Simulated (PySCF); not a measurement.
Single-point calculation of C$_{3}$H$_{8}$O

System: C$_{3}$H$_{8}$O, SMILES CCCO.
Method: PBE0/pcseg-2 single-point energy, gas phase (PySCF 2.14.0).

The geometry comes from this level: PBE0-D3(BJ)/def2-SVP.

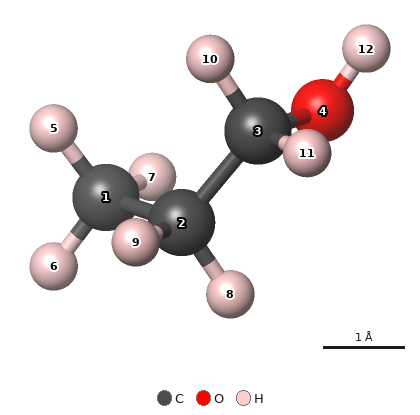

*The structure (ball-and-stick view, seen at a tilt; atoms are numbered from 1 in the order of the input).*

## Input
```
{"job": {"xc": "PBE0", "basis": "pcseg-2", "kind": "sp"}, "charge": 0, "multiplicity": 1}
C      1.319141    -0.325127     0.444763
C      0.421768     0.457249    -0.500094
C     -1.051562     0.327579    -0.171464
O     -1.421873    -1.022942    -0.282748
H      1.221691     0.039367     1.480617
H      2.378313    -0.240287     0.158900
H      1.044929    -1.389858     0.438813
H      0.572966     0.108835    -1.536127
H      0.685614     1.528390    -0.488716
H     -1.230387     0.713106     0.854594
H     -1.638434     0.967585    -0.861556
H     -2.335529    -1.113431     0.001756
```

The first line tells a small driver script what to run in PySCF; the rest is the geometry in Å.

Hardware: 1 CPU thread, shared host.

Launched with:
```bash
OMP_NUM_THREADS=1 python <driver script> task.json out
```

## What the program printed
```
coarse grid: 9304 points
cycle   1  E = -194.1191194783  dE =  2.367e-01  |g| = 6.445e-01  |ddm| = 2.255e+00
cycle   2  E = -194.0267634348  dE =  9.236e-02  |g| = 9.562e-01  |ddm| = 1.435e+00
cycle   3  E = -194.2009497458  dE = -1.742e-01  |g| = 6.704e-02  |ddm| = 1.008e+00
cycle   4  E = -194.2016464557  dE = -6.967e-04  |g| = 3.194e-02  |ddm| = 6.161e-02
cycle   5  E = -194.2018832301  dE = -2.368e-04  |g| = 4.991e-03  |ddm| = 2.547e-02
cycle   6  E = -194.2018887110  dE = -5.481e-06  |g| = 7.544e-04  |ddm| = 4.248e-03
final grid: 87808 points
cycle   7  E = -194.2004372358  dE = -7.246e-05  |g| = 7.988e-03  |ddm| = 3.757e-02
cycle   8  E = -194.2004283496  dE =  8.886e-06  |g| = 1.039e-02  |ddm| = 1.187e-02
cycle   9  E = -194.2004515023  dE = -2.315e-05  |g| = 7.923e-04  |ddm| = 6.729e-03
cycle  10  E = -194.2004516049  dE = -1.026e-07  |g| = 3.062e-04  |ddm| = 8.577e-04
cycle  11  E = -194.2004516230  dE = -1.815e-08  |g| = 4.359e-05  |ddm| = 2.549e-04
cycle  12  E = -194.2004516234  dE = -3.952e-10  |g| = 1.107e-05  |ddm| = 4.125e-05
```

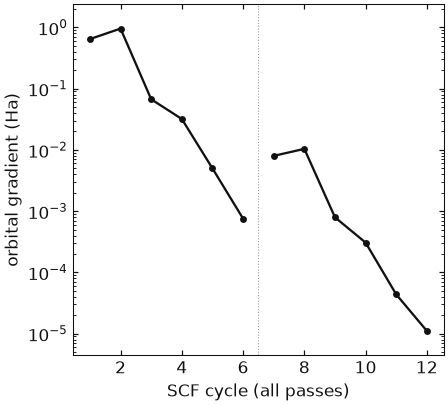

*Convergence of the self-consistent field: orbital gradient against the SCF cycle. The dotted line marks the change from a coarse to the final integration grid.*

The first 6 cycles use a coarse grid, the final grid takes over at cycle 7, and the field converges after 12 cycles in all.

```
converged SCF energy = -194.2004516234
```

## Summary

| quantity | value |
| --- | --- |
| outcome | converged |
| total energy | −194.200452 hartree |
| HOMO | −7.81 eV |
| LUMO | 0.53 eV |
| dipole moment | 1.50 D |
| wall time | 4.4 s |
| peak memory | 0.83 GiB |

Hardware: one thread of AMD EPYC 9B45. The machine was shared with other jobs.
